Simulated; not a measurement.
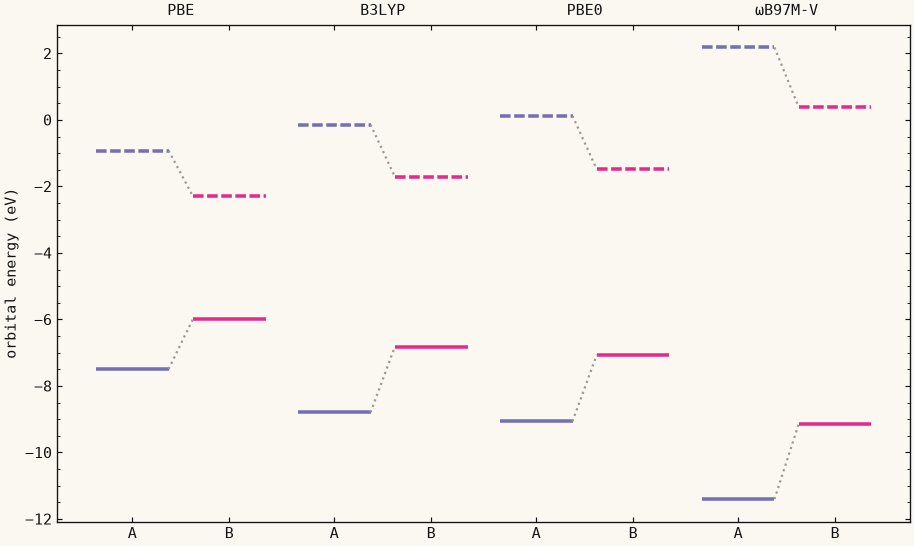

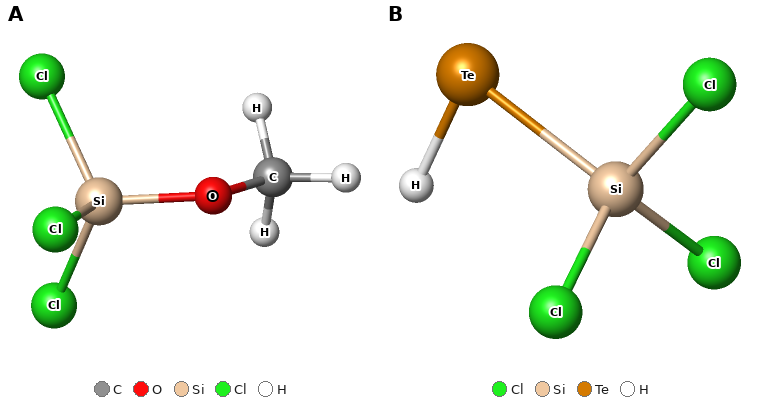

One change: A, CH₃Cl₃OSi (SMILES CO[Si](Cl)(Cl)Cl), becomes B, SiHTeCl₃ (SMILES Cl[Si](Cl)(Cl)[TeH]). CH₃O (bound through O) on Si is replaced by TeH. HOMO (solid) and LUMO (dashed) computed in def2-TZVPP at PBE0-D4/def2-TZVP geometries, both minima by their frequencies, gas phase. Empty levels above zero depend strongly on the basis.

**What does the change do to HOMO and LUMO?**

PBE: the HOMO rises by 1.50 eV, the LUMO falls by 1.37 eV, and the separation goes from 6.57 to 3.70 eV. B3LYP: the HOMO rises by 1.97 eV, the LUMO falls by 1.56 eV, and the separation goes from 8.65 to 5.12 eV. PBE0: the HOMO rises by 2.00 eV, the LUMO falls by 1.61 eV, and the separation goes from 9.19 to 5.58 eV. ωB97M-V: the HOMO rises by 2.26 eV, the LUMO falls by 1.80 eV, and the separation goes from 13.58 to 9.53 eV.

**Do the functionals agree on the effect?**

They agree on the direction for both levels; the HOMO shift lies between 1.50 and 2.26 eV and the LUMO shift between −1.80 and −1.37 eV, while the separations themselves differ by up to 7.0 eV between functionals.

Caveats: core potentials past krypton; spin-orbit coupling is left out, and with Te it can shift these values.
